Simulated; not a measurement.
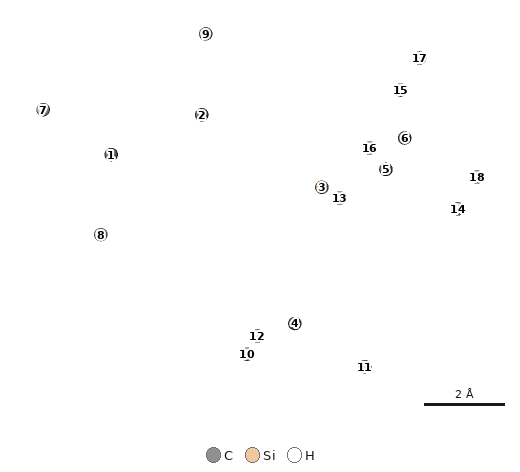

**Figure 1.** The input geometry (stick view, seen on its broad side; atoms are numbered from 1 in the order of the input). Sticks are drawn by distance; a stretched bond gets none, so the picture shows separate pieces.

Single-point calculation, with input and output: C5H12Si

- system: C5H12Si
- method: MRCI-RELAXED/ANO-RCC-VDZ, RHF, sfX2C

The run did not end well.

### Input file
```yaml
crystal:
  periodic: [false, false, false]
  atoms:
    - {symbol: C, position_ang: [-4.655284, -1.059853, 0.833577]}
    - {symbol: C, position_ang: [-3.023562, 0.078348, -0.703432]}
    - {symbol: Si, position_ang: [0.472450, 0.185174, -0.210213]}
    - {symbol: C, position_ang: [1.311035, -1.544416, 2.761419]}
    - {symbol: C, position_ang: [1.495378, 3.570354, 0.023300]}
    - {symbol: C, position_ang: [2.069496, -1.327438, -2.989055]}
    - {symbol: H, position_ang: [-6.677990, -1.077768, 0.476211]}
    - {symbol: H, position_ang: [-4.040669, -2.034404, 2.533669]}
    - {symbol: H, position_ang: [-3.796441, 1.014122, -2.370643]}
    - {symbol: H, position_ang: [0.412981, -0.690260, 4.413739]}
    - {symbol: H, position_ang: [3.354358, -1.498383, 3.065098]}
    - {symbol: H, position_ang: [0.735935, -3.526191, 2.671657]}
    - {symbol: H, position_ang: [0.608322, 4.503822, 1.637863]}
    - {symbol: H, position_ang: [3.544692, 3.711082, 0.249897]}
    - {symbol: H, position_ang: [0.976970, 4.622932, -1.677396]}
    - {symbol: H, position_ang: [1.526067, -3.311877, -3.167389]}
    - {symbol: H, position_ang: [1.560611, -0.373070, -4.749505]}
    - {symbol: H, position_ang: [4.125574, -1.242136, -2.798817]}
basis:
  gaussian:
    orbitals: ANO-RCC-VDZ.json
hamiltonian:
  pseudopotentials: {relativity: scalar}
correlation:
  method: fic_mrcisd_q_relaxed
  active_space: {window: {electrons: 2, orbitals: 2}, shells: [{species: Si, l: p, shell: 3}], states: [{multiplicity: 1, weights: [1]}]}
  electrons: all
accuracy: low
```

Hardware: 1 thread of Arm Neoverse V2, 24 GiB of memory available, shared host.

Launch command:
```bash
dft run run.yaml --threads 1 --pin off --max-ram 3480MiB --events-out events.jsonl --progress --plain --runs-dir runs
```

### Output
```
Functional definition: HF
  name "HF"
  exchange = exact_x
  correlation = 0
2313 factors; integrals over basis functions are off by at most 1.8e-7 eV
mean field evaluation 1: about -13130.6064 eV, gradient 4.7e1 eV
mean field evaluation 2: about -13130.9491 eV, gradient 4.7e1 eV
mean field evaluation 4: about -13143.3478 eV, gradient 3.7e1 eV
mean field evaluation 8: about -13149.1481 eV, gradient 1.9e0 eV
mean field evaluation 16: about -13149.1905 eV, gradient 2.9e-2 eV
mean field evaluation 32: about -13147.1692 eV, gradient 1.3e1 eV
mean field evaluation 64: about -13144.4148 eV, gradient 8.8e0 eV
mean field evaluation 96: about -13147.9613 eV, gradient 3.1e0 eV
mean field evaluation 128: about -13137.1294 eV, gradient 3.8e1 eV
mean field evaluation 160: about -13143.8292 eV, gradient 8.2e0 eV
mean field evaluation 192: about -13130.6002 eV, gradient 4.7e1 eV
mean field -13149.19050840 eV, -483.2238383422 hartree, gradient 2.5e-6 eV, S^2 0.000000; 8 other end points of the search recorded, 0 dependent functions left out; unrestricted orbitals would lower it
reference -13149.19050840 eV, -483.2238383422 hartree; 28, 28 occupied and 54, 54 virtual orbitals, 2313 factors
state -13150.77055585 eV, -483.2819040150 hartree
```

### Outcome

- outcome: stopped at the time limit
- wall time: 39 s
- peak memory: 0.53 GiB

### What went wrong

Some settings of this run were drawn to be unusual or wrong (geometry set to bohr read as angstrom (from PBE0-D4/def2-TZVP)). The run was cut off by its time limit, so the output is incomplete. The input asks for low accuracy.
